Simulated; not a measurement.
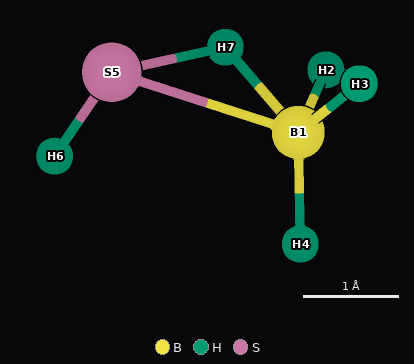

**Figure 1.** The structure as given in the input (ball-and-stick view, seen at a tilt; atoms are numbered from 1 in the order of the input). Bond lengths as drawn: B–H 1.21 to 1.41 Å, B–S 2.09 Å and H–S 1.36 to 1.64 Å.

## Molecular dynamics, with input and output: BH$_{5}$S (part 1 of 3)

System: BH$_{5}$S.
Method: RKS BLYP/def2-SVP.

It belongs to a series of runs on one base structure; here: dynamics from the highest image of the converged band. Figures and captions count atoms from 1; the log counts them from 0 in places.

The input
```yaml
crystal:
  periodic: [false, false, false]
  atoms:
    - { symbol: B, position_ang: [-0.009566, -0.225621, 0.072329] }
    - { symbol: H, position_ang: [-0.251575, 0.125023, 1.300093] }
    - { symbol: H, position_ang: [1.0275, 0.314375, -0.232845] }
    - { symbol: H, position_ang: [-1.0402, -0.126149, -0.548203] }
    - { symbol: S, position_ang: [0.488785, -2.237772, 0.330321] }
    - { symbol: H, position_ang: [-0.787428, -2.721318, 0.351537] }
    - { symbol: H, position_ang: [0.036484, -0.965738, 1.270067] }
basis:
  gaussian: { orbitals: def2-SVP }
hamiltonian:
  xc: blyp
md:
  timestep: 0.5
  n_steps: 200
  ensemble: nve
  temperature: 100.0
  initial_velocities: maxwell_boltzmann
  seed: 7950
```

Hardware: 1 thread of Arm Neoverse V2, 24 GiB of memory available, shared host.

Command:
```bash
dft run input.yaml --threads 1 --pin off --max-ram 2048MiB --backend cpu --events-out ev --progress --plain --runs-dir out
```

Output
```
Engine: dft, aarch64-unknown-linux-gnu
Functional definition: BLYP
  parameter beta = 0.0042
  parameter a = 0.04918
  parameter b = 0.132
  parameter c = 0.2533
  parameter d = 0.349
  exchange = b88_x(beta = beta)
  correlation = lyp_c(a = a, b = b, c = c, d = d)
649 factors; their error is unknown
mean field evaluation 1: about -11583.3353 eV, gradient 3.0e1 eV
mean field evaluation 2: about -11579.9634 eV, gradient 4.2e1 eV
mean field evaluation 4: about -11586.8113 eV, gradient 2.6e0 eV
mean field evaluation 8: about -11586.8068 eV, gradient 2.7e-2 eV
mean field -11586.80684009 eV, -425.8072975535 hartree, gradient 1.1e-5 eV, S^2 0.000000; 0 other end points of the search recorded, 0 dependent functions left out
the calculation of the forces begins
reference -11586.80710390 eV, -425.8073072485 hartree; 13, 13 occupied and 44, 44 virtual orbitals, 649 factors
md step     0: t =     0.00 fs  T =   100.0 K  F+E_penalty+E_count = -11586.80684009 eV  E_kin = 0.064630 eV  conserved = -11586.74221009 eV  (25 SCF iters)
these checks for a lower state are left out or cut short: starts, cluster_reference, orbital_swaps, neighbouring_geometries, increment
649 factors; their error is unknown
mean field evaluation 16: about -11586.8320 eV, gradient 3.9e-1 eV
mean field -11586.80583557 eV, -425.8072606383 hartree, gradient 8.6e-6 eV, S^2 0.000000; 0 other end points of the search recorded, 0 dependent functions left out
the calculation of the forces begins
reference -11586.80609952 eV, -425.8072703382 hartree; 13, 13 occupied and 44, 44 virtual orbitals, 649 factors
md step     1: t =     0.50 fs  T =    98.5 K  F+E_penalty+E_count = -11586.80583557 eV  E_kin = 0.063636 eV  conserved = -11586.74219918 eV  (29 SCF iters)
[... from here on the SCF iterations and repeated set-up lines of each step are left out, up to the last step ...]
md step     2: t =     1.00 fs  T =    94.1 K  F+E_penalty+E_count = -11586.80296245 eV  E_kin = 0.060794 eV  conserved = -11586.74216861 eV  (29 SCF iters)
md step     3: t =     1.50 fs  T =    87.5 K  F+E_penalty+E_count = -11586.79870169 eV  E_kin = 0.056577 eV  conserved = -11586.74212422 eV  (29 SCF iters)
md step     4: t =     2.00 fs  T =    80.0 K  F+E_penalty+E_count = -11586.79375022 eV  E_kin = 0.051675 eV  conserved = -11586.74207529 eV  (30 SCF iters)
md step     5: t =     2.50 fs  T =    72.5 K  F+E_penalty+E_count = -11586.78887566 eV  E_kin = 0.046843 eV  conserved = -11586.74203247 eV  (29 SCF iters)
md step     6: t =     3.00 fs  T =    66.1 K  F+E_penalty+E_count = -11586.78475201 eV  E_kin = 0.042748 eV  conserved = -11586.74200448 eV  (29 SCF iters)
md step     7: t =     3.50 fs  T =    61.6 K  F+E_penalty+E_count = -11586.78182178 eV  E_kin = 0.039826 eV  conserved = -11586.74199617 eV  (29 SCF iters)
md step     8: t =     4.00 fs  T =    59.1 K  F+E_penalty+E_count = -11586.78022134 eV  E_kin = 0.038214 eV  conserved = -11586.74200689 eV  (29 SCF iters)
md step     9: t =     4.50 fs  T =    58.4 K  F+E_penalty+E_count = -11586.77979025 eV  E_kin = 0.037759 eV  conserved = -11586.74203101 eV  (28 SCF iters)
md step    10: t =     5.00 fs  T =    58.9 K  F+E_penalty+E_count = -11586.78015669 eV  E_kin = 0.038097 eV  conserved = -11586.74206019 eV  (28 SCF iters)
md step    11: t =     5.50 fs  T =    60.0 K  F+E_penalty+E_count = -11586.78086791 eV  E_kin = 0.038782 eV  conserved = -11586.74208556 eV  (28 SCF iters)
md step    12: t =     6.00 fs  T =    61.0 K  F+E_penalty+E_count = -11586.78152696 eV  E_kin = 0.039426 eV  conserved = -11586.74210062 eV  (29 SCF iters)
md step    13: t =     6.50 fs  T =    61.6 K  F+E_penalty+E_count = -11586.78189809 eV  E_kin = 0.039796 eV  conserved = -11586.74210196 eV  (28 SCF iters)
md step    14: t =     7.00 fs  T =    61.7 K  F+E_penalty+E_count = -11586.78196131 eV  E_kin = 0.039872 eV  conserved = -11586.74208974 eV  (28 SCF iters)
md step    15: t =     7.50 fs  T =    61.6 K  F+E_penalty+E_count = -11586.78191137 eV  E_kin = 0.039844 eV  conserved = -11586.74206708 eV  (28 SCF iters)
md step    16: t =     8.00 fs  T =    62.0 K  F+E_penalty+E_count = -11586.78211040 eV  E_kin = 0.040071 eV  conserved = -11586.74203899 eV  (28 SCF iters)
md step    17: t =     8.50 fs  T =    63.4 K  F+E_penalty+E_count = -11586.78301017 eV  E_kin = 0.040999 eV  conserved = -11586.74201092 eV  (26 SCF iters)
md step    18: t =     9.00 fs  T =    66.6 K  F+E_penalty+E_count = -11586.78506270 eV  E_kin = 0.043074 eV  conserved = -11586.74198840 eV  (29 SCF iters)
md step    19: t =     9.50 fs  T =    72.2 K  F+E_penalty+E_count = -11586.78863257 eV  E_kin = 0.046657 eV  conserved = -11586.74197598 eV  (28 SCF iters)
md step    20: t =    10.00 fs  T =    80.4 K  F+E_penalty+E_count = -11586.79392404 eV  E_kin = 0.051947 eV  conserved = -11586.74197672 eV  (28 SCF iters)
md step    21: t =    10.50 fs  T =    91.2 K  F+E_penalty+E_count = -11586.80093224 eV  E_kin = 0.058940 eV  conserved = -11586.74199185 eV  (28 SCF iters)
md step    22: t =    11.00 fs  T =   104.3 K  F+E_penalty+E_count = -11586.80942528 eV  E_kin = 0.067405 eV  conserved = -11586.74202051 eV  (28 SCF iters)
md step    23: t =    11.50 fs  T =   119.0 K  F+E_penalty+E_count = -11586.81896233 eV  E_kin = 0.076903 eV  conserved = -11586.74205889 eV  (28 SCF iters)
md step    24: t =    12.00 fs  T =   134.4 K  F+E_penalty+E_count = -11586.82895130 eV  E_kin = 0.086850 eV  conserved = -11586.74210124 eV  (29 SCF iters)
md step    25: t =    12.50 fs  T =   149.5 K  F+E_penalty+E_count = -11586.83874062 eV  E_kin = 0.096600 eV  conserved = -11586.74214081 eV  (28 SCF iters)
md step    26: t =    13.00 fs  T =   163.3 K  F+E_penalty+E_count = -11586.84773160 eV  E_kin = 0.105562 eV  conserved = -11586.74217009 eV  (28 SCF iters)
md step    27: t =    13.50 fs  T =   175.3 K  F+E_penalty+E_count = -11586.85549425 eV  E_kin = 0.113311 eV  conserved = -11586.74218313 eV  (27 SCF iters)
md step    28: t =    14.00 fs  T =   185.2 K  F+E_penalty+E_count = -11586.86185832 eV  E_kin = 0.119681 eV  conserved = -11586.74217702 eV  (27 SCF iters)
md step    29: t =    14.50 fs  T =   193.1 K  F+E_penalty+E_count = -11586.86695584 eV  E_kin = 0.124803 eV  conserved = -11586.74215278 eV  (28 SCF iters)
md step    30: t =    15.00 fs  T =   199.7 K  F+E_penalty+E_count = -11586.87120090 eV  E_kin = 0.129085 eV  conserved = -11586.74211572 eV  (27 SCF iters)
md step    31: t =    15.50 fs  T =   206.0 K  F+E_penalty+E_count = -11586.87520623 eV  E_kin = 0.133133 eV  conserved = -11586.74207359 eV  (27 SCF iters)
md step    32: t =    16.00 fs  T =   212.9 K  F+E_penalty+E_count = -11586.87965791 eV  E_kin = 0.137623 eV  conserved = -11586.74203511 eV  (27 SCF iters)
md step    33: t =    16.50 fs  T =   221.5 K  F+E_penalty+E_count = -11586.88517702 eV  E_kin = 0.143169 eV  conserved = -11586.74200779 eV  (27 SCF iters)
md step    34: t =    17.00 fs  T =   232.4 K  F+E_penalty+E_count = -11586.89220175 eV  E_kin = 0.150206 eV  conserved = -11586.74199618 eV  (27 SCF iters)
md step    35: t =    17.50 fs  T =   245.9 K  F+E_penalty+E_count = -11586.90091499 eV  E_kin = 0.158913 eV  conserved = -11586.74200153 eV  (27 SCF iters)
md step    36: t =    18.00 fs  T =   261.8 K  F+E_penalty+E_count = -11586.91122737 eV  E_kin = 0.169206 eV  conserved = -11586.74202164 eV  (25 SCF iters)
md step    37: t =    18.50 fs  T =   279.7 K  F+E_penalty+E_count = -11586.92281524 eV  E_kin = 0.180764 eV  conserved = -11586.74205161 eV  (27 SCF iters)
md step    38: t =    19.00 fs  T =   298.8 K  F+E_penalty+E_count = -11586.93520206 eV  E_kin = 0.193117 eV  conserved = -11586.74208487 eV  (26 SCF iters)
md step    39: t =    19.50 fs  T =   318.4 K  F+E_penalty+E_count = -11586.94786692 eV  E_kin = 0.205753 eV  conserved = -11586.74211420 eV  (26 SCF iters)
md step    40: t =    20.00 fs  T =   337.7 K  F+E_penalty+E_count = -11586.96036076 eV  E_kin = 0.218227 eV  conserved = -11586.74213347 eV  (27 SCF iters)
md step    41: t =    20.50 fs  T =   356.3 K  F+E_penalty+E_count = -11586.97240719 eV  E_kin = 0.230269 eV  conserved = -11586.74213848 eV  (27 SCF iters)
md step    42: t =    21.00 fs  T =   374.2 K  F+E_penalty+E_count = -11586.98396906 eV  E_kin = 0.241841 eV  conserved = -11586.74212788 eV  (27 SCF iters)
md step    43: t =    21.50 fs  T =   391.7 K  F+E_penalty+E_count = -11586.99526645 eV  E_kin = 0.253163 eV  conserved = -11586.74210388 eV  (27 SCF iters)
md step    44: t =    22.00 fs  T =   409.5 K  F+E_penalty+E_count = -11587.00674081 eV  E_kin = 0.264669 eV  conserved = -11586.74207149 eV  (26 SCF iters)
md step    45: t =    22.50 fs  T =   428.5 K  F+E_penalty+E_count = -11587.01897267 eV  E_kin = 0.276935 eV  conserved = -11586.74203771 eV  (26 SCF iters)
md step    46: t =    23.00 fs  T =   449.6 K  F+E_penalty+E_count = -11587.03256801 eV  E_kin = 0.290558 eV  conserved = -11586.74201020 eV  (26 SCF iters)
md step    47: t =    23.50 fs  T =   473.5 K  F+E_penalty+E_count = -11587.04803408 eV  E_kin = 0.306038 eV  conserved = -11586.74199572 eV  (25 SCF iters)
md step    48: t =    24.00 fs  T =   500.8 K  F+E_penalty+E_count = -11587.06566785 eV  E_kin = 0.323669 eV  conserved = -11586.74199917 eV  (25 SCF iters)
md step    49: t =    24.50 fs  T =   531.4 K  F+E_penalty+E_count = -11587.08547670 eV  E_kin = 0.343454 eV  conserved = -11586.74202226 eV  (25 SCF iters)
md step    50: t =    25.00 fs  T =   564.9 K  F+E_penalty+E_count = -11587.10714939 eV  E_kin = 0.365086 eV  conserved = -11586.74206292 eV  (25 SCF iters)
md step    51: t =    25.50 fs  T =   600.3 K  F+E_penalty+E_count = -11587.13008644 eV  E_kin = 0.387971 eV  conserved = -11586.74211542 eV  (25 SCF iters)
md step    52: t =    26.00 fs  T =   636.4 K  F+E_penalty+E_count = -11587.15348848 eV  E_kin = 0.411317 eV  conserved = -11586.74217123 eV  (25 SCF iters)
md step    53: t =    26.50 fs  T =   671.9 K  F+E_penalty+E_count = -11587.17648832 eV  E_kin = 0.434268 eV  conserved = -11586.74222075 eV  (24 SCF iters)
md step    54: t =    27.00 fs  T =   705.6 K  F+E_penalty+E_count = -11587.19830060 eV  E_kin = 0.456045 eV  conserved = -11586.74225527 eV  (24 SCF iters)
md step    55: t =    27.50 fs  T =   736.6 K  F+E_penalty+E_count = -11587.21835731 eV  E_kin = 0.476088 eV  conserved = -11586.74226912 eV  (25 SCF iters)
md step    56: t =    28.00 fs  T =   764.6 K  F+E_penalty+E_count = -11587.23639531 eV  E_kin = 0.494134 eV  conserved = -11586.74226171 eV  (24 SCF iters)
md step    57: t =    28.50 fs  T =   789.5 K  F+E_penalty+E_count = -11587.25246551 eV  E_kin = 0.510227 eV  conserved = -11586.74223884 eV  (25 SCF iters)
md step    58: t =    29.00 fs  T =   811.8 K  F+E_penalty+E_count = -11587.26685082 eV  E_kin = 0.524640 eV  conserved = -11586.74221099 eV  (24 SCF iters)
md step    59: t =    29.50 fs  T =   832.0 K  F+E_penalty+E_count = -11587.27991318 eV  E_kin = 0.537723 eV  conserved = -11586.74219028 eV  (23 SCF iters)
md step    60: t =    30.00 fs  T =   850.6 K  F+E_penalty+E_count = -11587.29191628 eV  E_kin = 0.549729 eV  conserved = -11586.74218692 eV  (25 SCF iters)
md step    61: t =    30.50 fs  T =   867.5 K  F+E_penalty+E_count = -11587.30287674 eV  E_kin = 0.560670 eV  conserved = -11586.74220658 eV  (25 SCF iters)
md step    62: t =    31.00 fs  T =   882.3 K  F+E_penalty+E_count = -11587.31248663 eV  E_kin = 0.570238 eV  conserved = -11586.74224845 eV  (25 SCF iters)
md step    63: t =    31.50 fs  T =   894.1 K  F+E_penalty+E_count = -11587.32013637 eV  E_kin = 0.577832 eV  conserved = -11586.74230423 eV  (25 SCF iters)
md step    64: t =    32.00 fs  T =   901.6 K  F+E_penalty+E_count = -11587.32504408 eV  E_kin = 0.582684 eV  conserved = -11586.74236057 eV  (25 SCF iters)
md step    65: t =    32.50 fs  T =   903.7 K  F+E_penalty+E_count = -11587.32645469 eV  E_kin = 0.584051 eV  conserved = -11586.74240385 eV  (25 SCF iters)
md step    66: t =    33.00 fs  T =   899.6 K  F+E_penalty+E_count = -11587.32384292 eV  E_kin = 0.581419 eV  conserved = -11586.74242366 eV  (25 SCF iters)
md step    67: t =    33.50 fs  T =   889.1 K  F+E_penalty+E_count = -11587.31706428 eV  E_kin = 0.574649 eV  conserved = -11586.74241539 eV  (25 SCF iters)
md step    68: t =    34.00 fs  T =   872.7 K  F+E_penalty+E_count = -11587.30642082 eV  E_kin = 0.564041 eV  conserved = -11586.74237988 eV  (25 SCF iters)
md step    69: t =    34.50 fs  T =   851.5 K  F+E_penalty+E_count = -11587.29263662 eV  E_kin = 0.550313 eV  conserved = -11586.74232342 eV  (25 SCF iters)
md step    70: t =    35.00 fs  T =   827.0 K  F+E_penalty+E_count = -11587.27675151 eV  E_kin = 0.534496 eV  conserved = -11586.74225571 eV  (25 SCF iters)
md step    71: t =    35.50 fs  T =   801.1 K  F+E_penalty+E_count = -11587.25996171 eV  E_kin = 0.517774 eV  conserved = -11586.74218750 eV  (25 SCF iters)
md step    72: t =    36.00 fs  T =   775.7 K  F+E_penalty+E_count = -11587.24344297 eV  E_kin = 0.501314 eV  conserved = -11586.74212941 eV  (24 SCF iters)
md step    73: t =    36.50 fs  T =   752.1 K  F+E_penalty+E_count = -11587.22818405 eV  E_kin = 0.486095 eV  conserved = -11586.74208944 eV  (25 SCF iters)
md step    74: t =    37.00 fs  T =   731.5 K  F+E_penalty+E_count = -11587.21485701 eV  E_kin = 0.472785 eV  conserved = -11586.74207230 eV  (25 SCF iters)
md step    75: t =    37.50 fs  T =   714.3 K  F+E_penalty+E_count = -11587.20373859 eV  E_kin = 0.461659 eV  conserved = -11586.74207931 eV  (26 SCF iters)
md step    76: t =    38.00 fs  T =   700.3 K  F+E_penalty+E_count = -11587.19469129 eV  E_kin = 0.452583 eV  conserved = -11586.74210784 eV  (24 SCF iters)
md step    77: t =    38.50 fs  T =   688.6 K  F+E_penalty+E_count = -11587.18720757 eV  E_kin = 0.445056 eV  conserved = -11586.74215164 eV  (24 SCF iters)
md step    78: t =    39.00 fs  T =   678.2 K  F+E_penalty+E_count = -11587.18051174 eV  E_kin = 0.438310 eV  conserved = -11586.74220169 eV  (25 SCF iters)
md step    79: t =    39.50 fs  T =   667.6 K  F+E_penalty+E_count = -11587.17370699 eV  E_kin = 0.431460 eV  conserved = -11586.74224742 eV  (26 SCF iters)
md step    80: t =    40.00 fs  T =   655.5 K  F+E_penalty+E_count = -11587.16594608 eV  E_kin = 0.423668 eV  conserved = -11586.74227850 eV  (25 SCF iters)
md step    81: t =    40.50 fs  T =   641.0 K  F+E_penalty+E_count = -11587.15659748 eV  E_kin = 0.414310 eV  conserved = -11586.74228701 eV  (25 SCF iters)
md step    82: t =    41.00 fs  T =   623.7 K  F+E_penalty+E_count = -11587.14537462 eV  E_kin = 0.403106 eV  conserved = -11586.74226901 eV  (23 SCF iters)
md step    83: t =    41.50 fs  T =   603.7 K  F+E_penalty+E_count = -11587.13240062 eV  E_kin = 0.390175 eV  conserved = -11586.74222609 eV  (24 SCF iters)
md step    84: t =    42.00 fs  T =   581.8 K  F+E_penalty+E_count = -11587.11818789 eV  E_kin = 0.376022 eV  conserved = -11586.74216548 eV  (24 SCF iters)
md step    85: t =    42.50 fs  T =   559.2 K  F+E_penalty+E_count = -11587.10353046 eV  E_kin = 0.361431 eV  conserved = -11586.74209898 eV  (24 SCF iters)
md step    86: t =    43.00 fs  T =   537.3 K  F+E_penalty+E_count = -11587.08932613 eV  E_kin = 0.347286 eV  conserved = -11586.74204056 eV  (24 SCF iters)
md step    87: t =    43.50 fs  T =   517.3 K  F+E_penalty+E_count = -11587.07636575 eV  E_kin = 0.334363 eV  conserved = -11586.74200307 eV  (24 SCF iters)
md step    88: t =    44.00 fs  T =   500.0 K  F+E_penalty+E_count = -11587.06514032 eV  E_kin = 0.323146 eV  conserved = -11586.74199465 eV  (25 SCF iters)
md step    89: t =    44.50 fs  T =   485.4 K  F+E_penalty+E_count = -11587.05571909 eV  E_kin = 0.313703 eV  conserved = -11586.74201625 eV  (25 SCF iters)
md step    90: t =    45.00 fs  T =   473.0 K  F+E_penalty+E_count = -11587.04773611 eV  E_kin = 0.305675 eV  conserved = -11586.74206101 eV  (23 SCF iters)
md step    91: t =    45.50 fs  T =   461.7 K  F+E_penalty+E_count = -11587.04049475 eV  E_kin = 0.298379 eV  conserved = -11586.74211596 eV  (23 SCF iters)
md step    92: t =    46.00 fs  T =   450.3 K  F+E_penalty+E_count = -11587.03316321 eV  E_kin = 0.290997 eV  conserved = -11586.74216586 eV  (24 SCF iters)
md step    93: t =    46.50 fs  T =   437.6 K  F+E_penalty+E_count = -11587.02500417 eV  E_kin = 0.282807 eV  conserved = -11586.74219755 eV  (25 SCF iters)
md step    94: t =    47.00 fs  T =   423.0 K  F+E_penalty+E_count = -11587.01557282 eV  E_kin = 0.273369 eV  conserved = -11586.74220336 eV  (25 SCF iters)
md step    95: t =    47.50 fs  T =   406.4 K  F+E_penalty+E_count = -11587.00483120 eV  E_kin = 0.262649 eV  conserved = -11586.74218258 eV  (25 SCF iters)
md step    96: t =    48.00 fs  T =   388.4 K  F+E_penalty+E_count = -11586.99315625 eV  E_kin = 0.251015 eV  conserved = -11586.74214080 eV  (24 SCF iters)
md step    97: t =    48.50 fs  T =   370.0 K  F+E_penalty+E_count = -11586.98125015 eV  E_kin = 0.239162 eV  conserved = -11586.74208784 eV  (25 SCF iters)
md step    98: t =    49.00 fs  T =   352.7 K  F+E_penalty+E_count = -11586.96998392 eV  E_kin = 0.227949 eV  conserved = -11586.74203537 eV  (25 SCF iters)
md step    99: t =    49.50 fs  T =   337.6 K  F+E_penalty+E_count = -11586.96021346 eV  E_kin = 0.218219 eV  conserved = -11586.74199417 eV  (25 SCF iters)
md step   100: t =    50.00 fs  T =   325.9 K  F+E_penalty+E_count = -11586.95260719 eV  E_kin = 0.210635 eV  conserved = -11586.74197248 eV  (24 SCF iters)
md step   101: t =    50.50 fs  T =   318.0 K  F+E_penalty+E_count = -11586.94751392 eV  E_kin = 0.205539 eV  conserved = -11586.74197496 eV  (24 SCF iters)
md step   102: t =    51.00 fs  T =   313.9 K  F+E_penalty+E_count = -11586.94488973 eV  E_kin = 0.202888 eV  conserved = -11586.74200200 eV  (25 SCF iters)
md step   103: t =    51.50 fs  T =   312.9 K  F+E_penalty+E_count = -11586.94429323 eV  E_kin = 0.202244 eV  conserved = -11586.74204957 eV  (23 SCF iters)
md step   104: t =    52.00 fs  T =   313.8 K  F+E_penalty+E_count = -11586.94495000 eV  E_kin = 0.202840 eV  conserved = -11586.74211006 eV  (23 SCF iters)
md step   105: t =    52.50 fs  T =   315.2 K  F+E_penalty+E_count = -11586.94587728 eV  E_kin = 0.203704 eV  conserved = -11586.74217297 eV  (23 SCF iters)
md step   106: t =    53.00 fs  T =   315.4 K  F+E_penalty+E_count = -11586.94605346 eV  E_kin = 0.203827 eV  conserved = -11586.74222650 eV  (23 SCF iters)
md step   107: t =    53.50 fs  T =   313.1 K  F+E_penalty+E_count = -11586.94460744 eV  E_kin = 0.202348 eV  conserved = -11586.74225971 eV  (23 SCF iters)
```

Run time: the BLYP/def2-SVP dynamics run behind this (7 atoms in its input) took 2.7 min of wall time on one thread of Arm Neoverse V2. The machine was shared, and the program was a development build.
